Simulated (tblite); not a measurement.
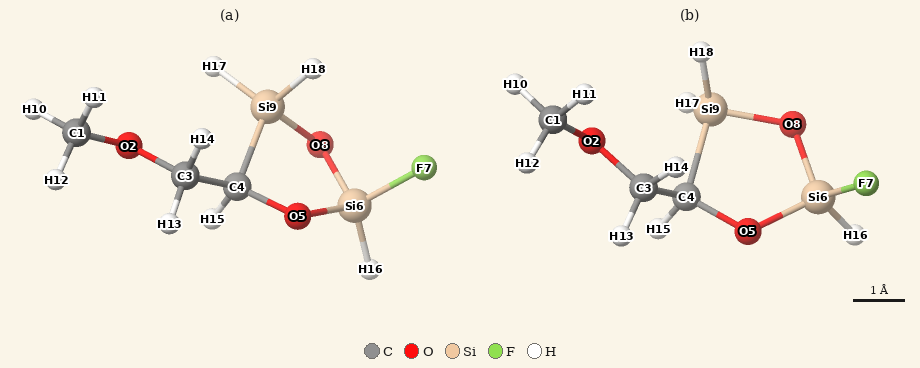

The structure of C₃H₉FO₃Si₂ before (left) and after (right) a relaxation, at one scale.

A ball-and-stick model, seen at a tilt.

Method: tblite, GFN2-xTB geometry optimisation, gas phase. 

Summarise the run.

After 121 geometry steps the energy has fallen by 1.324 eV. The atom that moves furthest after the best rigid fit is H18 (1.48 Å). By element the largest moves are H 1.48 Å, F 1.06 Å, O 0.93 Å, C 0.49 Å, Si 0.46 Å. Near-neighbour distances that change, for instance: O5–Si6 1.722 → 1.615 Å, Si6–O8 1.731 → 1.629 Å, Si6–F7 1.696 → 1.598 Å, O8–Si9 1.725 → 1.640 Å. Among the angles between lasting bonds that change: Si6–O8–Si9 96.9° → 116.7°, C4–O5–Si6 107.8° → 117.3°, C3–C4–O5 117.1° → 110.4°. Among other motions, torsion angles change about C4–Si9 by about 55°, O8–Si9 by about 40°, C4–O5 by about 40°.

Run time: the GFN2-xTB geometry optimisation behind this (18 atoms in its input) took 1.8 s on one thread of Arm Neoverse N1, with a peak memory of 0.18 GiB. The host was shared with other jobs, which can slow a run.
